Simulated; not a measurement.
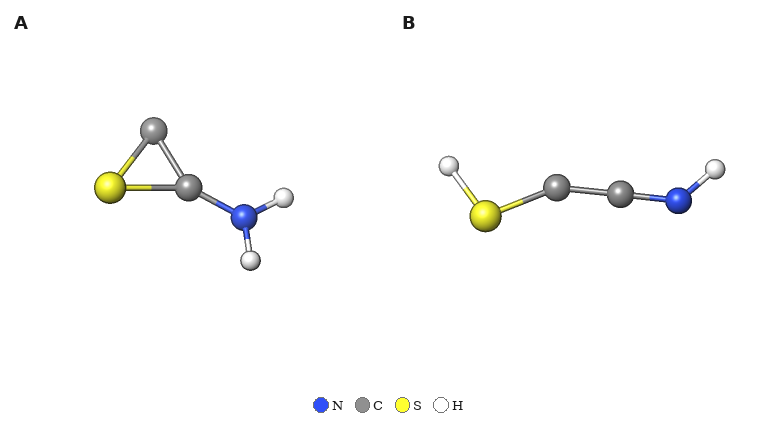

2 stationary structures of one formula. Charge +1, singlet. Geometries: PBE0-D4/def2-TZVP. Electronic energies: RHF-CCSD(T) (frozen core)/def2-TZVPP, without zero-point energy. No frequency run is at hand to confirm each as a minimum.

Question: Which structure is the most stable?

Answer: B is lowest; A lies 0.160 eV above it (Cs).

Run times: of two timed runs behind this (CCSD(T)/def2-TZVPP), the shorter needed 32 s of wall time and the longer 35 s, on 2 threads of Arm Neoverse V1. Shared hosts; development build.
